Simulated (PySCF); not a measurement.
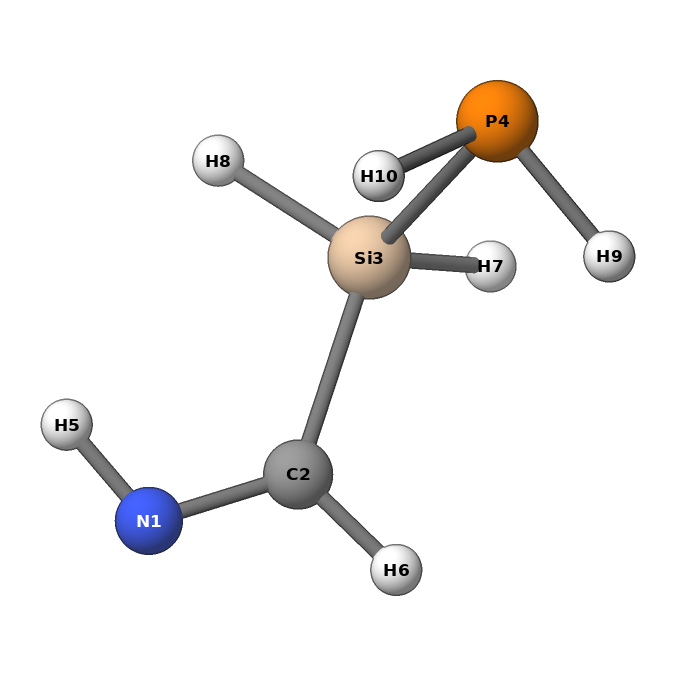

Computed geometry: PBE0-D3(BJ)/def2-SVP optimisation. No frequency run is at hand to confirm it as a minimum. Properties computed with B3LYP/pcJ-1 indirect spin-spin coupling, non-relativistic, gas phase (PySCF 2.14.0). Isotopes: 13C, 1H, 15N, 31P, 29Si.

Give the spin–spin coupling constants of these pairs, with the number of bonds between them: P4/H9, N1/Si3, N1/H6, Si3/H6, Si3/H9, Si3/H5.

| pair | bonds apart | J (Hz) |
| --- | --- | --- |
| P4, H9 | 1 | 161.1 |
| N1, Si3 | 2 | −3.2 |
| N1, H6 | 2 | −11.1 |
| Si3, H6 | 2 | −37.9 |
| Si3, H9 | 2 | 6.4 |
| Si3, H5 | 3 | −24.2 |

Timing: the B3LYP/pcJ-1 indirect spin-spin coupling run behind this (10 atoms in its input) took 36 s (wall time) on one thread of Arm Neoverse N1, with a peak memory of 0.82 GiB. The host was shared with other jobs, which can slow a run.
